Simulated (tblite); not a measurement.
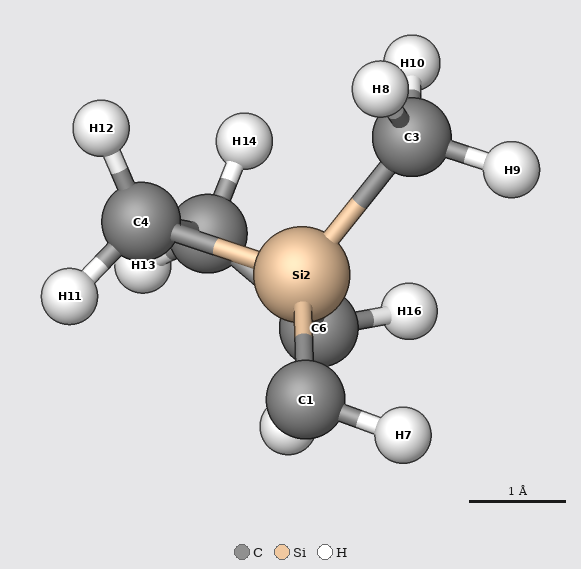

*The input geometry (ball-and-stick view, seen at a tilt; atoms are numbered from 1 in the order of the input).*

Bond lengths as drawn: C–C 1.55 to 1.58 Å, C–H 1.08 to 1.13 Å and C–Si 1.86 to 1.91 Å.

# Geometry relaxation of C5H10Si (charge +1) (part 1 of 2)

The run: geometry relaxation of C5H10Si, charge +1, multiplicity 2. Method and program: GFN2-xTB geometry optimisation, gas phase (tblite 0.8.0).

### The program's output
```
step      E/eV     max force
  0    -458.44486    2.136
  1    -458.61878    1.315
  2    -458.76198    1.132
  3    -458.82627    0.894
  4    -458.90949    0.640
  5    -458.93826    0.586
  6    -458.99451    0.648
  7    -459.03425    0.635
  8    -459.07406    0.481
  9    -459.10008    0.353
 10    -459.11962    0.354
 11    -459.13135    0.296
 12    -459.14094    0.267
 13    -459.15148    0.254
 14    -459.16346    0.291
 15    -459.17604    0.308
 16    -459.18818    0.316
 17    -459.19977    0.359
 18    -459.21138    0.287
 19    -459.22358    0.281
 20    -459.23521    0.284
 21    -459.24605    0.253
 22    -459.25760    0.277
 23    -459.27478    0.348
 24    -459.30829    0.577
 25    -459.35047    0.903
 26    -459.39417    1.133
 27    -459.45794    1.385
 28    -459.60557    1.580
 29    -459.77051    2.652
 30    -459.94180    1.878
 31    -460.26446    2.881
 32    -460.70417    3.000
 33    -461.25091    4.698
 34    -461.66266    2.612
 35    -462.18313    2.323
 36    -462.42371    1.667
 37    -462.59330    1.063
 38    -462.68595    0.860
 39    -462.73209    0.514
 40    -462.73553    0.737
 41    -462.76195    0.287
 42    -462.77354    0.288
 43    -462.79243    0.319
 44    -462.80407    0.301
 45    -462.81883    0.278
 46    -462.83417    0.377
 47    -462.85626    0.418
 48    -462.88304    0.477
 49    -462.91443    0.400
 50    -462.94383    0.441
 51    -462.97701    0.442
 52    -463.01836    0.649
 53    -463.07991    0.818
 54    -463.14546    0.691
 55    -463.23466    0.536
 56    -463.26654    0.672
 57    -463.31413    0.688
 58    -463.35773    0.632
 59    -463.39758    0.377
 60    -463.42189    0.295
 61    -463.44292    0.574
 62    -463.40914    0.978
 63    -463.47368    0.329
 64    -463.48736    0.317
 65    -463.51128    0.271
 66    -463.51554    0.151
 67    -463.52015    0.159
 68    -463.52430    0.141
 69    -463.52622    0.128
 70    -463.52765    0.119
 71    -463.52927    0.144
 72    -463.53080    0.122
 73    -463.53271    0.114
 74    -463.53473    0.098
 75    -463.53666    0.104
 76    -463.53858    0.119
 77    -463.54074    0.116
 78    -463.54307    0.114
 79    -463.54522    0.106
 80    -463.54693    0.092
 81    -463.54824    0.077
 82    -463.54930    0.079
 83    -463.55041    0.132
 84    -463.55170    0.118
 85    -463.55323    0.098
 86    -463.55435    0.072
 87    -463.55514    0.069
 88    -463.55583    0.060
 89    -463.55646    0.061
 90    -463.55698    0.054
 91    -463.55743    0.059
 92    -463.55783    0.057
 93    -463.55819    0.051
 94    -463.55846    0.029
 95    -463.55864    0.034
 96    -463.55877    0.038
 97    -463.55892    0.042
 98    -463.55909    0.037
 99    -463.55929    0.036
100    -463.55949    0.039
101    -463.55968    0.030
102    -463.55987    0.033
103    -463.56002    0.030
104    -463.56012    0.025
105    -463.56020    0.018
106    -463.56027    0.020
107    -463.56034    0.022
108    -463.56041    0.020
109    -463.56047    0.018
110    -463.56052    0.015
111    -463.56056    0.011
112    -463.56059    0.009
```

### Trajectory as extended XYZ (Å, eV, eV/Å), 14 of the 113 frames kept, from step=0 to step=112
```
16
Properties=species:S:1:pos:R:3:forces:R:3 step=0 energy=-458.44486
C    -1.3320   -1.1225   -1.4241    0.3900  -0.0660   1.2100
Si   -0.4051   -0.1621   -0.1287   -1.3350   0.2440  -1.0990
C    -1.4891    0.2185    1.3602   -1.3540   0.3600   0.6290
C     0.7024    1.3025   -0.6496    0.7260  -0.5690   0.4420
C     1.7841    0.6954    0.3272   -0.3990   0.0160  -0.2630
C     1.3177   -0.7831    0.4012    2.0010   0.1390   0.7330
H    -1.7528   -2.0503   -1.0209   -0.0550  -0.0710  -0.5730
H    -2.3507    0.8566    1.0528    0.5900  -0.5240   0.1950
H    -1.8971   -0.7009    1.8115    0.1750   0.3850  -0.2350
H    -0.9615    0.7728    2.1385    0.1270  -0.1060  -0.1860
H     1.0022    1.1916   -1.6918    0.0300   0.1480   0.1160
H     0.4076    2.3266   -0.4472    0.0840  -0.0940   0.0370
H     2.8155    0.8424   -0.0101   -0.2040  -0.2880  -0.2590
H     1.7238    1.1738    1.2987   -0.1320   0.0250   0.1570
H     1.7818   -1.3731   -0.3854   -0.0730  -0.0710   0.0820
H     1.4990   -1.2839    1.3922   -0.5720   0.4730  -0.9870
16
Properties=species:S:1:pos:R:3:forces:R:3 step=9 energy=-459.10008
C    -1.2568   -1.3122   -1.2351    0.2220  -0.0360  -0.0190
Si   -0.5995   -0.0246   -0.2049    0.2930  -0.0350   0.1850
C    -1.5734    0.2741    1.4087    0.1190  -0.0060  -0.1330
C     0.7643    1.2675   -0.6191   -0.1300  -0.0720   0.0240
C     1.8588    0.7017    0.3246   -0.0750   0.0240  -0.0300
C     1.4264   -0.7334    0.3583    0.0760   0.3180  -0.1320
H    -1.8130   -2.2328   -1.2359    0.1330  -0.0320  -0.0310
H    -2.4421    0.8742    1.1723   -0.1230   0.1540   0.1500
H    -1.9212   -0.6668    1.8247    0.0020   0.0140   0.0300
H    -0.9573    0.7799    2.1496   -0.0890   0.0530  -0.0060
H     1.0820    1.2019   -1.6624   -0.1010   0.0420   0.1510
H     0.4932    2.2999   -0.3775    0.0670  -0.1490  -0.0650
H     2.8674    0.8691   -0.0755   -0.2500  -0.1540   0.1460
H     1.7686    1.1758    1.3084    0.1840  -0.1540  -0.1710
H     1.8133   -1.3582   -0.4392   -0.1910   0.0480   0.1530
H     1.3353   -1.2119    1.3276   -0.1390  -0.0160  -0.2530
16
Properties=species:S:1:pos:R:3:forces:R:3 step=17 energy=-459.19977
C    -1.0897   -1.3654   -1.2173    0.0620   0.0520  -0.0710
Si   -0.5803   -0.0532   -0.1389   -0.0240   0.2160  -0.1350
C    -1.5953    0.3070    1.4276    0.0960   0.0060  -0.0460
C     0.7621    1.2643   -0.5963   -0.0370   0.0400   0.0270
C     1.8734    0.7059    0.3180   -0.0900  -0.1190  -0.1380
C     1.3497   -0.7012    0.3065    0.1150  -0.0430   0.1020
H    -1.6878   -2.2572   -1.2828    0.1620  -0.0690  -0.0120
H    -2.4666    0.9207    1.2288   -0.0520   0.0130  -0.0620
H    -1.9298   -0.6402    1.8403   -0.0770   0.0560   0.1420
H    -0.9761    0.8226    2.1578   -0.0020   0.0120   0.1150
H     1.0387    1.1993   -1.6491   -0.0320  -0.0530   0.1300
H     0.4703    2.2880   -0.3661   -0.0350  -0.0410   0.0820
H     2.8737    0.8112   -0.1054   -0.1190   0.0050   0.1080
H     1.8386    1.1575    1.3180    0.0810  -0.1420  -0.3200
H     1.7414   -1.3480   -0.4682   -0.0710   0.1030   0.0240
H     1.2233   -1.2072    1.2515    0.0220  -0.0370   0.0540
16
Properties=species:S:1:pos:R:3:forces:R:3 step=26 energy=-459.39417
C    -0.6013   -1.2783   -1.2825   -0.1550  -0.4030   0.8680
Si   -0.7391    0.0473   -0.0666    0.2890  -0.5990  -0.6750
C    -1.6452    0.4356    1.5118   -0.3160  -0.0190   0.3890
C     0.6046    1.2809   -0.5466    1.0280   0.3540   0.3190
C     1.7848    0.5998    0.2116    0.1520  -0.5820   0.2540
C     1.2079   -0.8013    0.2588   -0.1870  -0.0310  -0.3140
H    -0.8432   -2.3656   -1.3590    0.5110   0.9570   0.1580
H    -2.4889    1.0468    1.2515   -0.5250   0.4160   0.0690
H    -2.0257   -0.4230    2.0401   -0.2380  -0.5360  -0.0520
H    -1.0586    0.9542    2.2584    0.3820   0.3880  -0.0280
H     0.8424    1.2302   -1.6070   -0.1810   0.3440   0.0210
H     0.4475    2.2982   -0.1975    0.0670   0.0730  -0.2650
H     2.7717    0.5919   -0.2911   -0.6810   0.1820  -0.1510
H     2.0065    1.0168    1.2185   -0.6200  -0.2700  -0.5390
H     1.4987   -1.4153   -0.5789    0.3410  -0.2480   0.1380
H     1.0836   -1.3140    1.2032    0.1340  -0.0260  -0.1920
16
Properties=species:S:1:pos:R:3:forces:R:3 step=34 energy=-461.66266
C    -0.1738   -1.3465   -0.7002   -0.9180   2.2200   1.0260
Si   -0.9313    0.3023   -0.0566   -0.5080  -1.4850  -0.5190
C    -1.8311    0.5827    1.6053   -0.6040  -0.0490  -0.1760
C     0.6093    1.3433   -0.4746   -2.4100  -0.5620  -0.0030
C     1.6031    0.3562    0.0070   -0.0330  -0.1870   1.4630
C     1.0876   -1.1340   -0.0226    1.3920   1.1890   0.6690
H     0.0334   -2.1024   -1.4037   -1.4880  -0.5220  -0.8980
H    -2.7061    1.2712    1.4282    0.7450  -0.6910   0.3850
H    -2.2145   -0.3562    2.1492    0.7040   1.4330  -0.8070
H    -1.0682    1.1473    2.1885   -0.7360  -0.4690   0.1220
H     0.6910    1.5132   -1.4974    0.1510   0.0140  -2.1890
H     0.6386    2.3247   -0.1008    0.2480   1.0640   1.1520
H     2.4538    0.4845   -0.5907    1.4780  -0.2970  -0.5970
H     1.8153    0.7019    1.0181    0.4730  -0.6030   0.2250
H     1.7783   -1.7353   -0.5366    1.5050  -0.7510  -0.2570
H     1.0604   -1.4487    1.0115    0.0000  -0.3040   0.4050
16
Properties=species:S:1:pos:R:3:forces:R:3 step=43 energy=-462.79243
C    -0.1419   -1.2535   -0.6494    0.1460   0.0310   0.1250
Si   -0.9570    0.2873   -0.1060   -0.1590   0.1180   0.2500
C    -1.8431    0.5776    1.5356   -0.0180   0.0870   0.0450
C     0.5491    1.3442   -0.5303    0.1670  -0.1600  -0.0270
C     1.6283    0.3939    0.0419    0.0770  -0.1250  -0.1000
C     1.1982   -1.1055   -0.0331    0.0220   0.0070   0.0320
H    -0.3846   -2.0534   -1.3195   -0.0930  -0.2120   0.1080
H    -2.7131    1.2250    1.4615   -0.0840   0.0120  -0.0090
H    -2.1441   -0.3452    2.0329   -0.0990  -0.0340  -0.1510
H    -1.1286    1.0682    2.2055   -0.0990   0.0390  -0.0620
H     0.7009    1.4820   -1.6053   -0.0180  -0.0140   0.0830
H     0.6189    2.3194   -0.0691   -0.0190   0.1810   0.0850
H     2.5519    0.5132   -0.5165    0.0910   0.0490  -0.0280
H     1.8381    0.6619    1.0759   -0.0120   0.0170  -0.0140
H     1.9485   -1.7368   -0.5042    0.0420   0.0520  -0.1650
H     1.1243   -1.4742    1.0047    0.0550  -0.0490  -0.1730
16
Properties=species:S:1:pos:R:3:forces:R:3 step=52 energy=-463.01836
C    -0.1112   -1.2183   -0.5411    0.2480  -0.5310   0.2790
Si   -0.9084    0.3236    0.0319   -0.2620   0.3160   0.2130
C    -2.0277    0.6710    1.5238    0.0680  -0.0650  -0.0790
C     0.6033    1.3459   -0.4480    0.4530  -0.3940  -0.1760
C     1.7429    0.3899   -0.0114    0.0590  -0.4520   0.0770
C     1.3292   -1.0975   -0.1851   -0.4070  -0.1960   0.0130
H    -0.4679   -2.2149   -0.7838   -0.1050   0.3200   0.0140
H    -2.9249    1.2896    1.4329    0.2560  -0.0130  -0.3800
H    -2.3745   -0.3124    1.8527    0.0270   0.1500   0.3730
H    -1.3925    1.1567    2.2864   -0.3120  -0.3590  -0.1440
H     0.6645    1.4631   -1.5312   -0.0200   0.1890  -0.0540
H     0.7144    2.3195    0.0089    0.0250   0.1340   0.0370
H     2.6843    0.5455   -0.5437   -0.2620   0.2450  -0.0660
H     1.9466    0.5712    1.0383    0.0880   0.0350   0.1950
H     1.9708   -1.6606   -0.8819   -0.1500   0.2780   0.1200
H     1.3967   -1.6682    0.7758    0.2950   0.3420  -0.4230
16
Properties=species:S:1:pos:R:3:forces:R:3 step=60 energy=-463.42189
C    -0.0258   -1.2698   -0.1027    0.1120   0.1900   0.1930
Si   -0.7930    0.3328    0.3585    0.0040   0.0670  -0.2640
C    -2.2682    0.6917    1.4772    0.2630   0.0910  -0.0370
C     0.6967    1.3185   -0.3390    0.0200  -0.0890   0.0120
C     1.8514    0.3327   -0.0714    0.0660  -0.1280   0.0610
C     1.4136   -1.1101   -0.3738   -0.0380  -0.1580   0.1010
H    -0.4492   -2.2507   -0.0063   -0.0400  -0.1860  -0.1510
H    -2.9980    1.3533    0.9965    0.1210  -0.2080   0.1710
H    -2.7603   -0.2171    1.8388    0.0170   0.1250  -0.2660
H    -1.8694    1.1928    2.3626   -0.1810   0.1390   0.0090
H     0.6463    1.5026   -1.4163   -0.2390  -0.1100   0.0210
H     0.9020    2.2941    0.0973   -0.0580  -0.0640   0.1920
H     2.7388    0.5935   -0.6391    0.0340   0.0830  -0.0910
H     2.1143    0.3696    0.9833    0.0810   0.1270   0.1240
H     1.7005   -1.3897   -1.4005   -0.2400  -0.0090   0.1110
H     1.9459   -1.8400    0.2596    0.0770   0.1280  -0.1850
```

Cost: the GFN2-xTB geometry optimisation behind this (16 atoms in its input) took 0.81 s of wall time on one thread of Arm Neoverse V1. The host was shared with other jobs, which can slow a run.
